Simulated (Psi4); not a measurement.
## Run report: CH₅AsSi, molecular dynamics (part 1 of 2)

CH₅AsSi, SMILES C1[SiH2][AsH]1, computed with r2SCAN/pcseg-1, RKS (Psi4 1.11).

The geometry comes from this level: PBE0-D4/def2-TZVP (4 decimals).

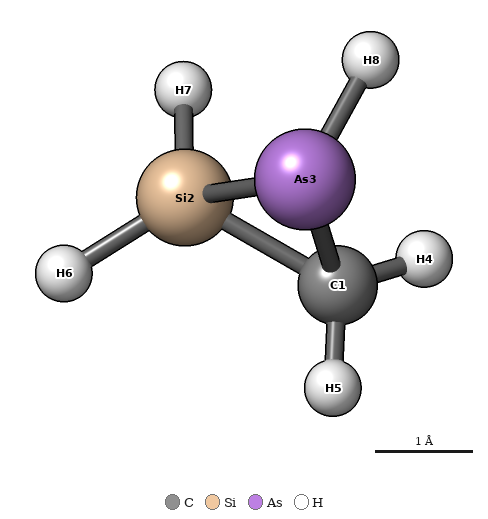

Fig. 1: The structure as given in the input (ball-and-stick view, seen at a tilt; atoms are numbered from 1 in the order of the input). Bond lengths as drawn: As–C 2.05 Å, As–H 1.53 Å, As–Si 2.32 Å, C–H 1.08 to 1.09 Å, C–Si 1.84 Å and H–Si 1.48 Å.

### The input (ch5assi_ase.py)
```python
import numpy as np
from ase.calculators.psi4 import Psi4
from ase.io import read
from ase import units
from ase.md.velocitydistribution import MaxwellBoltzmannDistribution, Stationary
from ase.md.verlet import VelocityVerlet

mol = read('ch5assi.sdf')
calc = Psi4(atoms=mol, method='r2scan', basis='pcseg-1', memory='1600MB', num_threads=1, charge=0, multiplicity=1, label='psi4-calc')
calc.psi4.set_options({'df_basis_scf': 'def2-universal-jkfit'})
mol.calc = calc

MaxwellBoltzmannDistribution(mol, temperature_K=100.0, rng=np.random.default_rng(699))
Stationary(mol)
dyn = VelocityVerlet(mol, 0.25 * units.fs)
def show():
    ep, ek = mol.get_potential_energy(), mol.get_kinetic_energy()
    print(f'step {dyn.nsteps:3d}  Epot {ep:14.6f}  Ekin {ek:9.6f}  Etot {ep + ek:14.6f} eV  T {mol.get_temperature():7.1f} K')
dyn.attach(show)
dyn.run(15)
```

### File ch5assi.sdf
```

     RDKit          3D

  8  8  0  0  0  0  0  0  0  0999 V2000
   -0.7703    0.0179   -0.5760 C   0  0  0  0  0  0  0  0  0  0  0  0
    0.7078    0.6631    0.3157 Si  0  0  0  0  0  4  0  0  0  0  0  0
   -0.5381   -1.1227    1.1072 As  0  0  0  0  0  3  0  0  0  0  0  0
   -0.6672   -0.5240   -1.5093 H   0  0  0  0  0  0  0  0  0  0  0  0
   -1.6907    0.5918   -0.5223 H   0  0  0  0  0  0  0  0  0  0  0  0
    0.5813    1.9739    0.9905 H   0  0  0  0  0  0  0  0  0  0  0  0
    2.0408    0.4223   -0.2771 H   0  0  0  0  0  0  0  0  0  0  0  0
    0.4284   -2.0794    0.4156 H   0  0  0  0  0  0  0  0  0  0  0  0
  2  1  1  0
  3  2  1  0
  3  1  1  0
  4  1  1  0
  5  1  1  0
  6  2  1  0
  7  2  1  0
  8  3  1  0
M  END
$$$$
```

Run on 1 thread of Intel Xeon (Granite Rapids), 32 GiB of memory available, shared host.

Launch command:
```bash
python ch5assi_ase.py
```

### Output
```
gradient() will perform analytic gradient computation.

   => Loading Basis Set <=

    Name: PCSEG-1
    Role: ORBITAL
    Keyword: BASIS

         ---------------------------------------------------------
                                   SCF
                              RKS Reference
                        1 Threads,   1525 MiB Core
         ---------------------------------------------------------

  ==> Geometry <==

    Molecular point group: c1
    Full point group: C1

    Geometry (in Angstrom), charge = 0, multiplicity = 1:

       Center              X                  Y                   Z               Mass
    ------------   -----------------  -----------------  -----------------  -----------------
         C           -0.527329849194     0.549769203472    -1.259483027256    12.000000000000
         SI           0.942312815226     1.220356925784    -0.403278788042    27.976926534650
         AS          -0.292616692264    -0.584845478356     0.411715455395    74.921594570000
         H           -0.375783637419     0.053233989490    -2.216034433593     1.007825032230
         H           -1.461921926848     1.113750767976    -1.265102312625     1.007825032230
         H            0.810632818000     2.488167865470     0.291004581908     1.007825032230
         H            2.255789716667     0.940179210995    -0.994364021880     1.007825032230
         H            0.644873095225    -1.540744761112    -0.231033228008     1.007825032230

  Running in c1 symmetry.

  Rotational constants: A =      0.42896  B =      0.12363  C =      0.10412 [cm^-1]
  Rotational constants: A =  12859.96280  B =   3706.29388  C =   3121.53869 [MHz]
  Nuclear repulsion =  245.748054552018658

  Charge       = 0
  Multiplicity = 1
  Electrons    = 58
  Nalpha       = 29
  Nbeta        = 29

  ==> Algorithm <==

  SCF Algorithm Type is DF.
  DIIS enabled.
  MOM disabled.
  Fractional occupation disabled.
  Guess Type is SAD.
  Energy threshold   = 1.00e-08
  Density threshold  = 1.00e-08
  Integral threshold = 1.00e-12

  ==> Primary Basis <==

  Basis Set: PCSEG-1
    Blend: PCSEG-1
    Number of shells: 40
    Number of basis functions: 84
    Number of Cartesian functions: 88
    Spherical Harmonics?: true
    Max angular momentum: 2

  ==> DFT Potential <==

   => LibXC <=

    Version 7.1.2

   => Composite Functional: R2SCAN <=

    r2SCAN Meta-GGA XC Functional  (0.1021/acs.jpclett.0c02405)

    Deriv               =              1
    GGA                 =           TRUE
    Meta                =           TRUE

    Exchange Hybrid     =          FALSE
    MP2 Hybrid          =          FALSE

   => Exchange Functionals <=

    1.0000   XC_MGGA_X_R2SCAN

   => Correlation Functionals <=

    1.0000   XC_MGGA_C_R2SCAN

   => LibXC Density Thresholds  <==

    XC_MGGA_C_R2SCAN:  1.00E-15
    XC_MGGA_X_R2SCAN:  1.00E-11

   => Molecular Quadrature <=

    Radial Scheme          =       TREUTLER
    Pruning Scheme         =           NONE
    Nuclear Scheme         =       TREUTLER

    Blocking Scheme        =         OCTREE
    BS radius alpha        =              1
    Pruning alpha          =              1
    Radial Points          =             75
    Spherical Points       =            302
    Total Points           =         172965
    Total Blocks           =           1367
    Max Points             =            256
    Max Functions          =             83
    Weights Tolerance      =       1.00E-15

   => Loading Basis Set <=

    Name: DEF2-UNIVERSAL-JKFIT
    Role: JKFIT
    Keyword: DF_BASIS_SCF

  ==> Integral Setup <==

  DFHelper Memory: AOs need 0.033 GiB; user supplied 0.276 GiB.
  SCF_SUBTYPE=INCORE selected. In-core MEM_DF algorithm will be used.
  Using in-core AOs.

  ==> MemDFJK: Density-Fitted J/K Matrices <==

    J tasked:                   Yes
    K tasked:                    No
    wK tasked:                   No
    Memory [MiB]:               282
    Algorithm:                 Core
    Schwarz Cutoff:           1E-12
    Mask sparsity (%):       1.2755
    Fitting Condition:        1E-10

   => Auxiliary Basis Set <=

  Basis Set: DEF2-UNIVERSAL-JKFIT
    Blend: DEF2-UNIVERSAL-JKFIT
    Number of shells: 153
    Number of basis functions: 559
    Number of Cartesian functions: 715
    Spherical Harmonics?: true
    Max angular momentum: 5

  Cached 100.0% of DFT collocation blocks in 0.841 [GiB].

  Minimum eigenvalue in the overlap matrix is 7.4414679357E-03.
  Reciprocal condition number of the overlap matrix is 1.3680139170E-03.
    Using symmetric orthogonalization.

  ==> Pre-Iterations <==

  SCF Guess: Superposition of Atomic Densities via on-the-fly atomic UHF (no occupation information).

   -------------------------
    Irrep   Nso     Nmo
   -------------------------
     A         84      84
   -------------------------
    Total      84      84
   -------------------------

  ==> Iterations <==

                           Total Energy        Delta E     RMS |[F,P]|

   @DF-RKS iter SAD: -2562.97154644543025   -2.56297e+03   0.00000e+00
   @DF-RKS iter   1: -2565.39983048670229   -2.42828e+00   1.39075e-02 DIIS/ADIIS
   @DF-RKS iter   2: -2564.90482984562232    4.95001e-01   1.67418e-02 DIIS/ADIIS
   @DF-RKS iter   3: -2566.05504398959920   -1.15021e+00   3.32030e-03 DIIS/ADIIS
   @DF-RKS iter   4: -2566.10082596451730   -4.57820e-02   1.43066e-03 DIIS/ADIIS
   @DF-RKS iter   5: -2566.10744561152887   -6.61965e-03   6.34350e-04 DIIS/ADIIS
   @DF-RKS iter   6: -2566.10964957246097   -2.20396e-03   1.71045e-04 DIIS/ADIIS
   @DF-RKS iter   7: -2566.10981107816269   -1.61506e-04   1.80949e-05 DIIS
   @DF-RKS iter   8: -2566.10981259093705   -1.51277e-06   6.67630e-06 DIIS
   @DF-RKS iter   9: -2566.10981285956314   -2.68626e-07   1.16330e-06 DIIS
   @DF-RKS iter  10: -2566.10981286771994   -8.15680e-09   1.85399e-07 DIIS
   @DF-RKS iter  11: -2566.10981286793685   -2.16914e-10   2.36376e-08 DIIS
   @DF-RKS iter  12: -2566.10981286793822   -1.36424e-12   3.80396e-09 DIIS
  Energy and wave function converged.

  ==> Post-Iterations <==

   Electrons on quadrature grid:
      Ntotal   =   57.9999776816 ; deviation = -2.232e-05

    Orbital Energies [Eh]
    ---------------------

    Doubly Occupied:

       1A   -425.131337     2A    -65.818535     3A    -53.567585
       4A    -47.854542     5A    -47.853702     6A    -47.853440
       7A    -10.044573     8A     -6.903825     9A     -5.212456
      10A     -4.965504    11A     -4.960835    12A     -4.960511
      13A     -3.558294    14A     -3.556200    15A     -3.556101
      16A     -1.543178    17A     -1.542151    18A     -1.541210
      19A     -1.537764    20A     -1.537341    21A     -0.702273
      22A     -0.548596    23A     -0.481282    24A     -0.409948
      25A     -0.368423    26A     -0.333876    27A     -0.293596
      28A     -0.250851    29A     -0.224790

    Virtual:

      30A     -0.030232    31A     -0.011866    32A      0.007855
      33A      0.043228    34A      0.062244    35A      0.075343
      36A      0.108965    37A      0.116415    38A      0.181848
      39A      0.197884    40A      0.204500    41A      0.261475
      42A      0.302718    43A      0.315375    44A      0.357341
      45A      0.374232    46A      0.399379    47A      0.412478
      48A      0.477104    49A      0.489083    50A      0.503855
      51A      0.532000    52A      0.557623    53A      0.574153
      54A      0.591222    55A      0.640317    56A      0.673255
      57A      0.683401    58A      0.769316    59A      0.795492
      60A      0.854447    61A      0.940640    62A      0.978166
      63A      0.991506    64A      1.064949    65A      1.438949
      66A      1.768718    67A      1.873210    68A      1.913696
      69A      1.921321    70A      1.925370    71A      1.935086
      72A      1.938813    73A      2.005684    74A      2.047152
      75A      2.062303    76A      2.150436    77A      2.320725
      78A      2.357933    79A      2.445189    80A      2.454958
      81A      2.627347    82A      2.686246    83A      3.128171
      84A      3.278007

    Final Occupation by Irrep:
              A
    DOCC [    29 ]
    NA   [    29 ]
    NB   [    29 ]

  @DF-RKS Final Energy: -2566.10981286793822

   => Energetics <=

    Nuclear Repulsion Energy =            245.7480545520186581
    One-Electron Energy =               -4060.2108266538825774
    Two-Electron Energy =                1359.5666349504640493
    DFT Exchange-Correlation Energy =    -111.2136757165384040
    Empirical Dispersion Energy =           0.0000000000000000
    VV10 Nonlocal Energy =                  0.0000000000000000
    Total Energy =                      -2566.1098128679382171

Computation Completed

Properties will be evaluated at   0.000000,   0.000000,   0.000000 [a0]

Properties computed using the SCF density matrix

 Multipole Moments:

 ------------------------------------------------------------------------------------
     Multipole            Electronic (a.u.)      Nuclear  (a.u.)        Total (a.u.)
 ------------------------------------------------------------------------------------

 L = 1.  Multiply by 2.5417464519 to convert [e a0] to [Debye]
 Dipole X            :         -4.0503843            4.2436437            0.1932594
 Dipole Y            :         -7.5682682            7.8202507            0.2519825
 Dipole Z            :          7.2016645           -7.6188477           -0.4171833
 Magnitude           :                                                    0.5242960

 ------------------------------------------------------------------------------------

	total time  =          8 seconds =       0.13 minutes

         ------------------------------------------------------------
                                   SCF GRAD
         ------------------------------------------------------------

  ==> Geometry <==

    Molecular point group: c1
    Full point group: C1

    Geometry (in Angstrom), charge = 0, multiplicity = 1:

       Center              X                  Y                   Z               Mass
    ------------   -----------------  -----------------  -----------------  -----------------
         C           -0.527329849194     0.549769203472    -1.259483027256    12.000000000000
         SI           0.942312815226     1.220356925784    -0.403278788042    27.976926534650
         AS          -0.292616692264    -0.584845478356     0.411715455395    74.921594570000
         H           -0.375783637419     0.053233989490    -2.216034433593     1.007825032230
         H           -1.461921926848     1.113750767976    -1.265102312625     1.007825032230
         H            0.810632818000     2.488167865470     0.291004581908     1.007825032230
         H            2.255789716667     0.940179210995    -0.994364021880     1.007825032230
         H            0.644873095225    -1.540744761112    -0.231033228008     1.007825032230

  Nuclear repulsion =  245.748054552018658

  ==> Basis Set <==

  Basis Set: PCSEG-1
    Blend: PCSEG-1
    Number of shells: 40
    Number of basis functions: 84
    Number of Cartesian functions: 88
    Spherical Harmonics?: true
    Max angular momentum: 2

  ==> DFJKGrad: Density-Fitted SCF Gradients <==

    Gradient:                    1
    J tasked:                  Yes
    K tasked:                   No
    wK tasked:                  No
    Integrals threads:           1
    Memory [MiB]:             1144
    Schwarz Cutoff:          1E-12
    Fitting Condition:       1E-10

   => Auxiliary Basis Set <=

  Basis Set: DEF2-UNIVERSAL-JKFIT
    Blend: DEF2-UNIVERSAL-JKFIT
    Number of shells: 153
    Number of basis functions: 559
    Number of Cartesian functions: 715
    Spherical Harmonics?: true
    Max angular momentum: 5

  ==> DFT Potential <==

   => LibXC <=

    Version 7.1.2

   => Composite Functional: R2SCAN <=

    r2SCAN Meta-GGA XC Functional  (0.1021/acs.jpclett.0c02405)

    Deriv               =              1
    GGA                 =           TRUE
    Meta                =           TRUE

    Exchange Hybrid     =          FALSE
    MP2 Hybrid          =          FALSE

   => Exchange Functionals <=

    1.0000   XC_MGGA_X_R2SCAN

   => Correlation Functionals <=

    1.0000   XC_MGGA_C_R2SCAN

   => LibXC Density Thresholds  <==

    XC_MGGA_C_R2SCAN:  1.00E-15
    XC_MGGA_X_R2SCAN:  1.00E-11

   => Molecular Quadrature <=

    Radial Scheme          =       TREUTLER
    Pruning Scheme         =           NONE
    Nuclear Scheme         =       TREUTLER

    Blocking Scheme        =         OCTREE
    BS radius alpha        =              1
    Pruning alpha          =              1
    Radial Points          =             75
    Spherical Points       =            302
    Total Points           =         172965
    Total Blocks           =           1367
    Max Points             =            256
    Max Functions          =             83
    Weights Tolerance      =       1.00E-15

  -Total Gradient:
     Atom            X                  Y                   Z
    ------   -----------------  -----------------  -----------------
       1        0.005415120611    -0.002829658648     0.013606849233
       2       -0.002463590015     0.005967100745    -0.003872322846
       3        0.009246238703    -0.006449824592    -0.011197721448
       4        0.000532299931     0.004288977325     0.001390410226
       5        0.000808101148    -0.000078363088    -0.002944919204
       6       -0.000043953979    -0.011142063170    -0.005405993904
       7       -0.005299134602    -0.000164770118     0.002655534171
       8       -0.009695039989     0.009943382573     0.008229098272

	total time  =          1 seconds =       0.02 minutes
```

The Psi4 run behind this (8 atoms in its input) took 2.6 min of wall time on one thread of Intel Xeon 6975P-C (Granite Rapids). The machine was shared with other jobs.
